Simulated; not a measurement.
# Dielectric response of TiO2 (110) films, part 2 of 6

Wanted: ε of rutile TiO2 (110) by finite fields on slabs, and the band edges against the vacuum where run.

Plane-wave DFT, PBE, built-in PAW (the session's first sound run).

So far, gap on the k-mesh (eV): step 2 (relaxing the slab, 12 atoms, units 2) 2.38.

**3. Single point, 12 atoms, units 2, field 0.05 V/Å**

A sawtooth potential applies the field, turning back in the middle of the vacuum. With the dipole correction the typed value is the field outside the slab. The induced dipole is small, so the SCF threshold is tight.

The input, input.yaml:

```yaml
crystal:
  lattice:
    - [2.959, 0.0, 0.0]
    - [0.0, 6.49689711, 0.0]
    - [0.0, 0.0, 23.7822384239]
  atoms:
    - { symbol: O, position: [0.0, 0.5, 0.3727408984] }
    - { symbol: Ti, position: [0.0, 0.0, 0.4431610417] }
    - { symbol: Ti, position: [0.5, 0.5, 0.4172932713] }
    - { symbol: O, position: [0.5, 0.8095225836, 0.4262555685] }
    - { symbol: O, position: [0.5, 0.1904774164, 0.4262555685] }
    - { symbol: O, position: [0.0, 0.5, 0.4821837291] }
    - { symbol: O, position: [0.0, 0.0, 0.5178162659] }
    - { symbol: Ti, position: [0.0, 0.5, 0.5568389559] }
    - { symbol: Ti, position: [0.5, 0.0, 0.5827067336] }
    - { symbol: O, position: [0.5, 0.3095225923, 0.5737444318] }
    - { symbol: O, position: [0.5, 0.6904774077, 0.5737444318] }
    - { symbol: O, position: [0.0, 0.0, 0.6272591035] }
kpoints:
  mp_grid: { grid: [10, 4, 1] }
hamiltonian:
  xc: pbe
scf:
  occupations: { method: fixed }
  convergence: { dr2_threshold: 1.0e-10 }
efield:
  axis: 3
  dipole_correction: true
  ramp_position: 0.97
  ramp_width: 0.06
  amplitude: 0.05
output:
  write_potential: true
  write_density: true
  volumetric_format: npy
```

On the command line:

```sh
> dft run input.yaml --threads 4 --pin off --max-ram 8192MiB --backend cpu --events-out ev --progress --plain --runs-dir out
```

Numbers of over 12 decimals in the logs are rounded to 6 here.

The program printed:

```text
[...]
Crystal: 12 atoms, lattice volume = 457.197 Å³
Basis set: ecut = 420 eV, 8859 PW (Γ)
Bands: 60, of which v1, the nominal top of the filled ones, is band 48 counted from 1 (47 counted from 0)
Symmetry: 4 space group operations
k-points: 18 of 40
[...]
SCF iter   1: F=—  HF=-14572.974302 eV  |F-HF|=—  |Δ(HF+E_count)|=         —  Δρ=1.27e-1  dr2=7.83e1  ethr=3.10e-3  p=0.038 e·Å  D=1.51e-2 V/Å  ΔV_dip=-0.36 eV  dr2_dipole=2.26e-4  V_vac-E_F(+/−)=12.66/11.93 eV  ⟨swp⟩=4.3  Hψ=3730  notcnv=0  defer=163
[...]
SCF iter  18: F=-14553.995217 eV  HF=-14553.995217 eV  |F-HF|=8.19e-11  |Δ(HF+E_count)|=  1.04e-10  Δρ=6.82e-8  dr2=2.21e-11  ethr=1.00e-12  p=0.030 e·Å  D=1.19e-2 V/Å  ΔV_dip=-0.28 eV  dr2_dipole=1.46e-15  V_vac-E_F(+/−)=7.86/7.05 eV  ⟨swp⟩=13.7  Hψ=4019  notcnv=0
SCF 1 converged in 18 iterations: F = -14553.995217 eV  dr2 = 2.21e-11
[...]
SCF converged after 18 iterations
[...]
Free energy (F): -14553.995217 eV
[...]
Internal energy: -14553.995217 eV  (E = F + TS)
E sigma→0 (E₀):  -14553.995217 eV
Fermi energy:    -2.965285 eV
Dipole field:    D = 0.011938 V/Å  (p = 0.030163 e·Å, saw-weighted, corrected)
Work function:   not extracted (applied field tilts the vacuum); planar V_es + V_field profile in the machine report
[...]
--- Band table (eV; the first three rows and the last of 18) ---
  k-point 0: bands = [... 44 lower, -3.6874, -3.6288, -3.2868, -2.9653, -0.5933, -0.5731, 0.0721, 0.1080, ... 8 higher]
  k-point 1: bands = [... 44 lower, -4.0544, -3.8185, -3.6476, -3.1312, -0.2943, -0.2754, 0.1421, 0.1762, ... 8 higher]
  k-point 2: bands = [... 44 lower, -4.0499, -4.0457, -3.5875, -3.5861, -0.0625, -0.0446, 0.1985, 0.2254, ... 8 higher]
  k-point 17: bands = [... 44 lower, -4.0637, -4.0110, -3.6334, -3.6095, -0.3560, -0.3305, 0.4920, 0.4942, ... 8 higher]
```

It took 22 s on 4 threads of Arm Neoverse V1, shared host; peak memory 1.1 GiB; 87 s of CPU time.

Numbers from this step:

| Quantity | Value |
| --- | --- |
| gap on the k-mesh | 2.372 eV |
| dipole along the normal | 0.03016 e·Å |

The dipole is 0.0302 e·Å, and the gap on the mesh 2.372 eV.

**4. Single point, 12 atoms, units 2, field -0.05 V/Å**

input.yaml: that of step 3 with these lines changed.

```diff
@@ -30,3 +30,3 @@
   ramp_width: 0.06
-  amplitude: 0.05
+  amplitude: -0.05
 output:
```

The program printed:

```text
[...]
Crystal: 12 atoms, lattice volume = 457.197 Å³
Basis set: ecut = 420 eV, 8859 PW (Γ)
Bands: 60, of which v1, the nominal top of the filled ones, is band 48 counted from 1 (47 counted from 0)
Symmetry: 4 space group operations
k-points: 18 of 40
[...]
k-point 0: bands = [... 44 lower, -3.6874, -3.6288, -3.2868, -2.9653, -0.5933, -0.5732, 0.0720, 0.1082, ... 8 higher]
  k-point 1: bands = [... 44 lower, -4.0544, -3.8185, -3.6476, -3.1312, -0.2942, -0.2754, 0.1420, 0.1763, ... 8 higher]
  k-point 2: bands = [... 44 lower, -4.0499, -4.0457, -3.5875, -3.5862, -0.0624, -0.0447, 0.1984, 0.2255, ... 8 higher]
  k-point 17: bands = [... 44 lower, -4.0638, -4.0109, -3.6333, -3.6095, -0.3561, -0.3305, 0.4919, 0.4943, ... 8 higher]
[key lines of the parts left out:]
SCF converged after 18 iterations
Free energy (F): -14553.995216 eV
Fermi energy:    -2.965284 eV
Dipole field:    D = -0.011932 V/Å  (p = -0.030149 e·Å, saw-weighted, corrected)
```

Elapsed: 22 s, on 4 threads; peak memory 1.1 GiB.

The dipole is -0.0301 e·Å, and the gap on the mesh 2.372 eV.

**5. Response with the atoms held, 12 atoms, units 2**

This step: plane-wave DFT, PBE, built-in PAW; response to a field along the normal, atoms held.

The two fields give this film's response with the atoms held: the electronic part.

This step gave:

- equivalent conductor thickness p/(ε₀AE): 5.677 Å
- distance between the outer atoms: 6.053 Å
- thickness: 6.497 Å

Local field over the applied field, running mean. From the potentials at -0.05 and 0.05 V/Å; running mean over 3.248 Å, taken twice. Table of local field over applied field by z:

```csv
z (Å),local field over applied field
4,0.998
5,0.994
6,0.962
7,0.866
8,0.696
9,0.484
10,0.300
11,0.191
12,0.159
13,0.208
14,0.334
15,0.530
16,0.738
17,0.893
18,0.973
19,0.997
```

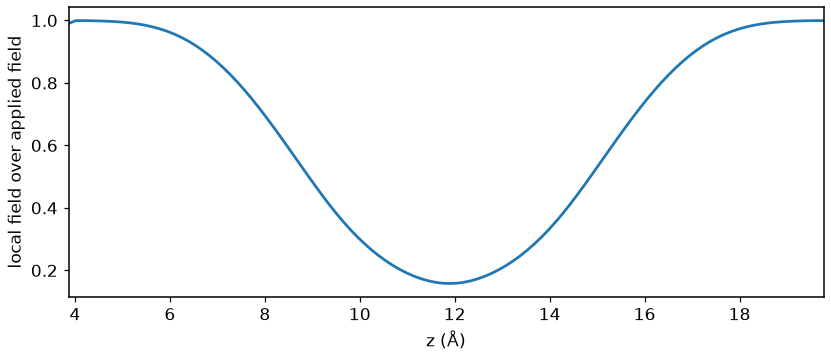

Local field over applied field, plotted against z.

The induced electron density oscillates, so the rows of the table below give means over windows of 1.26 Å about each position, cut where the curve ends. Its maxima inside the range that stand out by 2 % of the span (Å: e/Å³ per V/Å): 8.3: 0.00245, 9.1: 0.00251, 10.4: 1.9e-4, 11.6: 7.6e-4, 12.9: 2.3e-4, 13.8: 2.7e-4, 15.2: -0.00211. Its minima: 8.6: 0.00211, 10.0: -2.6e-4, 10.9: -2.3e-4, 12.2: -7.6e-4, 13.4: -1.8e-4, 14.7: -0.00251, 15.5: -0.00245.

Electrons, planar mean, per unit field. Table of induced electron density by z; means over each step:

```csv
z (Å),induced electron density (e/Å³ per V/Å)
4.49,3.9e-7
5.75,1.4e-5
7.01,3.6e-4
8.27,0.00202
9.53,0.00130
10.79,7.6e-5
12.05,-9.5e-5
13.31,5.0e-5
14.57,-0.00190
15.83,-0.00165
17.09,-1.7e-4
18.35,-5.8e-6
19.61,-2.2e-7
```

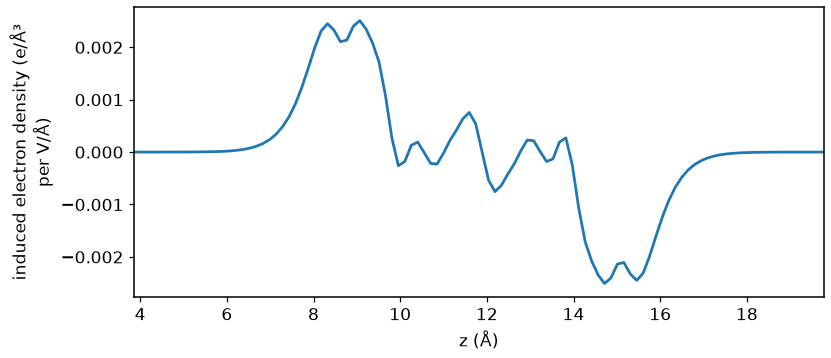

Induced electron density against z.

By hand: between -0.05 and 0.05 V/Å the dipole changes by 0.06031 e·Å, a slope of 0.6031 e·Å²/V. A perfect conductor of thickness t has p = ε₀AEt, so t = 180.95 × 0.6031 / 19.224 = 5.68 Å (e/ε₀ = 180.95 V·Å, A in Å²).

The induced dipole is that of a conductor 5.68 Å thick.

**6. Relaxing in the field, 12 atoms, field 0.05 V/Å**

This step: plane-wave DFT, PBE, built-in PAW.

Now the atoms may follow the field. A weak field makes forces of meV/Å to tens of meV/Å, so the force tolerance is set well below the usual one.

input.yaml: that of step 4 with these lines changed.

```diff
@@ -30,3 +30,6 @@
   ramp_width: 0.06
-  amplitude: -0.05
+  amplitude: 0.05
+relax:
+  f_tol: 0.0006
+  max_steps: 70
 output:
```

The program printed:

```text
[...]
Crystal: 12 atoms, lattice volume = 457.197 Å³
Basis set: ecut = 420 eV, 8859 PW (Γ), exchange–correlation on 40×90×320 points (8 copies of the dense FFT grid, shifted against one another)
Bands: 60, of which v1, the nominal top of the filled ones, is band 48 counted from 1 (47 counted from 0)
Symmetry: 4 space group operations
k-points: 18 of 40
[...]
SCF iter   1: F=—  HF=-14572.973002 eV  |F-HF|=—  |Δ(HF+E_count)|=         —  Δρ=1.27e-1  dr2=7.83e1  ethr=3.10e-3  p=0.038 e·Å  D=1.51e-2 V/Å  ΔV_dip=-0.36 eV  dr2_dipole=2.26e-4  V_vac-E_F(+/−)=12.66/11.93 eV  ⟨swp⟩=4.3  Hψ=3714  notcnv=0  defer=163
[...]
SCF iter  18: F=-14553.995134 eV  HF=-14553.995134 eV  |F-HF|=7.64e-11  |Δ(HF+E_count)|=  2.16e-10  Δρ=8.69e-8  dr2=3.66e-11  ethr=1.00e-12  p=0.030 e·Å  D=1.19e-2 V/Å  ΔV_dip=-0.28 eV  dr2_dipole=1.21e-13  V_vac-E_F(+/−)=7.86/7.05 eV  ⟨swp⟩=7.0  Hψ=5202  notcnv=0
SCF 1 converged in 18 iterations: F = -14553.995134 eV  dr2 = 3.66e-11
[...]
relax step   1: F+E_penalty+E_count = -14553.99513408 eV  Δ(F+E_penalty+E_count) = +0.000e0 eV  max|allowed force component| = 4.234e-2 eV/Å  Δτ_max = 0.0000 Å  (18 SCF iters, accepted)
[...]
SCF iter  10: F=-14553.995218 eV  HF=-14553.995218 eV  |F-HF|=9.64e-11  |Δ(HF+E_count)|=  1.27e-11  Δρ=5.72e-8  dr2=9.09e-12  ethr=1.00e-12  p=0.033 e·Å  D=1.30e-2 V/Å  ΔV_dip=-0.31 eV  dr2_dipole=1.50e-13  V_vac-E_F(+/−)=7.85/7.07 eV  ⟨swp⟩=7.0  Hψ=5011  notcnv=0
SCF 2 converged in 10 iterations: F = -14553.995218 eV  dr2 = 9.09e-12
relax step   2: F+E_penalty+E_count = -14553.99521792 eV  Δ(F+E_penalty+E_count) = -8.384e-5 eV  max|allowed force component| = 1.338e-2 eV/Å  Δτ_max = 0.0009 Å  (10 SCF iters, accepted)
SCF iter   1: F=—  HF=-14553.995360 eV  |F-HF|=—  |Δ(HF+E_count)|=         —  Δρ=2.72e-5  dr2=1.81e-5  ethr=7.70e-8  p=0.033 e·Å  D=1.30e-2 V/Å  ΔV_dip=-0.31 eV  dr2_dipole=5.51e-6  V_vac-E_F(+/−)=7.85/7.07 eV  ⟨swp⟩=2.2  Hψ=1691  notcnv=0  defer=108
[...]
SCF iter   9: F=-14553.995227 eV  HF=-14553.995227 eV  |F-HF|=6.55e-11  |Δ(HF+E_count)|=  1.38e-10  Δρ=6.60e-8  dr2=1.35e-11  ethr=1.00e-12  p=0.034 e·Å  D=1.34e-2 V/Å  ΔV_dip=-0.32 eV  dr2_dipole=1.22e-12  V_vac-E_F(+/−)=7.84/7.07 eV  ⟨swp⟩=7.0  Hψ=5096  notcnv=0
SCF 3 converged in 9 iterations: F = -14553.995227 eV  dr2 = 1.35e-11
relax step   3: F+E_penalty+E_count = -14553.99522683 eV  Δ(F+E_penalty+E_count) = -8.908e-6 eV  max|allowed force component| = 1.206e-3 eV/Å  Δτ_max = 0.0002 Å  (9 SCF iters, accepted)
SCF iter   1: F=—  HF=-14553.995356 eV  |F-HF|=—  |Δ(HF+E_count)|=         —  Δρ=4.21e-6  dr2=1.15e-7  ethr=1.25e-8  p=0.034 e·Å  D=1.34e-2 V/Å  ΔV_dip=-0.32 eV  dr2_dipole=3.86e-9  V_vac-E_F(+/−)=7.84/7.07 eV  ⟨swp⟩=2.0  Hψ=2130  notcnv=0  defer=108
[...]
SCF iter   6: F=-14553.995227 eV  HF=-14553.995227 eV  |F-HF|=2.06e-10  |Δ(HF+E_count)|=  1.56e-10  Δρ=9.72e-8  dr2=3.65e-11  ethr=1.00e-12  p=0.034 e·Å  D=1.34e-2 V/Å  ΔV_dip=-0.32 eV  dr2_dipole=2.13e-13  V_vac-E_F(+/−)=7.84/7.07 eV  ⟨swp⟩=5.9  Hψ=5603  notcnv=0
SCF 4 converged in 6 iterations: F = -14553.995227 eV  dr2 = 3.65e-11
relax step   4: F+E_penalty+E_count = -14553.99522697 eV  Δ(F+E_penalty+E_count) = -1.425e-7 eV  max|allowed force component| = 2.298e-4 eV/Å  Δτ_max = 0.0001 Å  (6 SCF iters, accepted)
NSCF: frozen V_eff on 18 k-points
the band table was solved once a step of the walk had ended and its energy, with any forces and stress, was formed, with the checks that follow a solve (5953 applications of the Hamiltonian). They found nothing against the state; the energy, forces and stress were not computed again (output.eigenvalues in the input reference)
[...]
SCF converged after 6 iterations
[...]
Free energy (F): -14553.995227 eV
[...]
Internal energy: -14553.995227 eV  (E = F + TS)
E sigma→0 (E₀):  -14553.995227 eV
Fermi energy:    -2.965531 eV
Dipole field:    D = 0.013407 V/Å  (p = 0.033874 e·Å, saw-weighted, corrected)
Work function:   not extracted (applied field tilts the vacuum); planar V_es + V_field profile in the machine report
[...]
--- Forces (eV/Å), atoms counted from 1 ---
  atom   1  O     -0.00000000     0.00000000    -0.00014263
  atom   2  Ti    -0.00000000     0.00000000    -0.00022920
  atom   3  Ti     0.00000000     0.00000000     0.00011305
  atom   4  O      0.00000000     0.00001471     0.00010010
  atom   5  O     -0.00000000    -0.00001471     0.00010010
  atom   6  O     -0.00000000     0.00000000    -0.00001278
  atom   7  O      0.00000000     0.00000000     0.00010620
  atom   8  Ti    -0.00000000     0.00000000    -0.00013688
  atom   9  Ti     0.00000000     0.00000000     0.00003528
  atom  10  O      0.00000000     0.00001661     0.00009582
  atom  11  O     -0.00000000    -0.00001661     0.00009582
  atom  12  O     -0.00000000     0.00000000    -0.00011786
  max |Σ_I F_I| component: 7.00e-6 eV/Å
--- Band table (eV; the first three rows and the last of 18) ---
  k-point 0: bands = [... 44 lower, -3.6875, -3.6283, -3.2872, -2.9655, -0.5862, -0.5799, 0.0802, 0.0997, ... 8 higher]
  k-point 1: bands = [... 44 lower, -4.0544, -3.8187, -3.6480, -3.1314, -0.2866, -0.2827, 0.1492, 0.1689, ... 8 higher]
  k-point 2: bands = [... 44 lower, -4.0489, -4.0469, -3.5873, -3.5867, -0.0543, -0.0524, 0.2078, 0.2159, ... 8 higher]
  k-point 17: bands = [... 44 lower, -4.0506, -4.0244, -3.6255, -3.6173, -0.3464, -0.3401, 0.4866, 0.4999, ... 8 higher]
--- Relaxed structure (4 steps of the walk, 4 accepted, 0 SCFs on fresh bases) ---
  F+E_penalty+E_count = -14553.99522697 eV   max|allowed force component| = 2.298e-4 eV/Å
  atoms:
    - { symbol: O, position: [0, 0.500000, 0.372740] }
    - { symbol: Ti, position: [0, 0, 0.443187] }
    - { symbol: Ti, position: [0.500000, 0.500000, 0.417339] }
    - { symbol: O, position: [0.500000, 0.809535, 0.426225] }
    - { symbol: O, position: [0.500000, 0.190465, 0.426225] }
    - { symbol: O, position: [0, 0.500000, 0.482175] }
    - { symbol: O, position: [0, 0, 0.517808] }
    - { symbol: Ti, position: [0, 0.500000, 0.556864] }
    - { symbol: Ti, position: [0.500000, 0, 0.582753] }
    - { symbol: O, position: [0.500000, 0.309522, 0.573713] }
    - { symbol: O, position: [0.500000, 0.690478, 0.573713] }
    - { symbol: O, position: [0, 0, 0.627258] }
```

It took 49 s on 4 threads; peak memory 1 GiB.

Hardly anything moved in the relaxation; the energy changed by under 0.2 meV an atom.

Numbers from this step:

```yaml
gap_on_the_k_mesh: 2.379 eV
dipole_along_the_normal: 0.03387 e·Å
```

The relaxation took 4 steps and lowered the energy by 9.3e-5 eV; the largest force on the free atoms ends at 2.3e-4 eV/Å.

The dipole is 0.0339 e·Å, and the gap on the mesh 2.379 eV.

**7. Relaxing in the field, 12 atoms, field -0.05 V/Å**

The opposite sign, again from the field-free geometry; the difference of the two cancels what relaxes without a field.

input.yaml: that of step 6 with these lines changed.

```diff
@@ -30,3 +30,3 @@
   ramp_width: 0.06
-  amplitude: 0.05
+  amplitude: -0.05
 relax:
```

The program printed:

```text
[...]
Crystal: 12 atoms, lattice volume = 457.197 Å³
Basis set: ecut = 420 eV, 8859 PW (Γ), exchange–correlation on 40×90×320 points (8 copies of the dense FFT grid, shifted against one another)
Bands: 60, of which v1, the nominal top of the filled ones, is band 48 counted from 1 (47 counted from 0)
Symmetry: 4 space group operations
k-points: 18 of 40
[...]
- { symbol: O, position: [0.500000, 0.809522, 0.426287] }
    - { symbol: O, position: [0.500000, 0.190478, 0.426287] }
    - { symbol: O, position: [0, 0.500000, 0.482192] }
    - { symbol: O, position: [0, 0, 0.517825] }
    - { symbol: Ti, position: [0, 0.500000, 0.556813] }
    - { symbol: Ti, position: [0.500000, 0, 0.582661] }
    - { symbol: O, position: [0.500000, 0.309535, 0.573775] }
    - { symbol: O, position: [0.500000, 0.690465, 0.573775] }
    - { symbol: O, position: [0, 0, 0.627260] }
[key lines of the parts left out:]
SCF converged after 6 iterations
Free energy (F): -14553.995227 eV
Fermi energy:    -2.965531 eV
Dipole field:    D = -0.013407 V/Å  (p = -0.033874 e·Å, saw-weighted, corrected)
```

Wall time 49 s (4 threads); peak memory 1 GiB.

No atom moved by 0.005 Å in the relaxation.

The relaxation took 4 steps and lowered the energy by 9.3e-5 eV; the largest force on the free atoms ends at 2.3e-4 eV/Å.

The dipole is -0.0339 e·Å, and the gap on the mesh 2.379 eV.

**8. Response with the atoms relaxed, 12 atoms, units 2**

This step: plane-wave DFT, PBE, built-in PAW; response to a field along the normal, atoms relaxed.

The two relaxed runs give the static response.

This step gave:

```yaml
equivalent_conductor_thickness_p_eps_0ae: 6.377 Å
```

Local field over the applied field, running mean. From the potentials at -0.05 and 0.05 V/Å; running mean over 3.248 Å, taken twice. Local field over applied field against z:

```csv
z (Å),local field over applied field
5,0.995
6,0.967
7,0.862
8,0.662
9,0.409
10,0.200
11,0.0862
12,0.0596
13,0.100
14,0.237
15,0.465
16,0.714
17,0.893
18,0.976
19,0.997
```

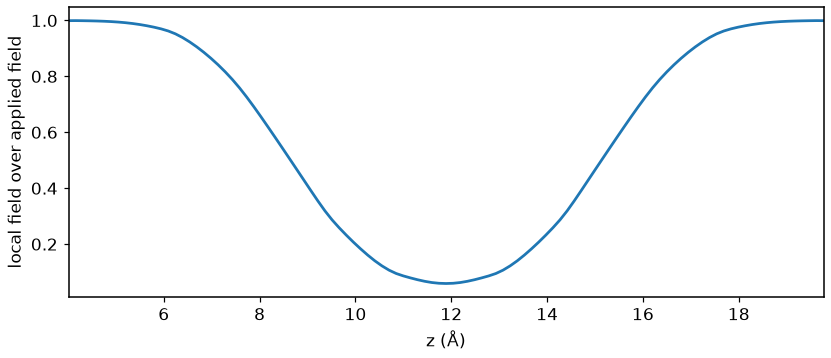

Local field over applied field, plotted against z.

The induced dipole is that of a conductor 6.38 Å thick.

(Continued in part 3 of 6.)

[Logs are printed without paths, hosts, clocks, repeated set-up lines and the standing remarks that a program may print on its own settings, such as how far it seeks lower states.]

[Hosts, paths, dates, database ids (printed as entryN), source tags and the programs' standing remarks are cut or masked in the printed files.]

[Maps of the electrostatic potential energy from the program leave out the sawtooth potential of an applied field or a dipole correction, so their vacuum need not be flat; planar profiles and work functions include it.]
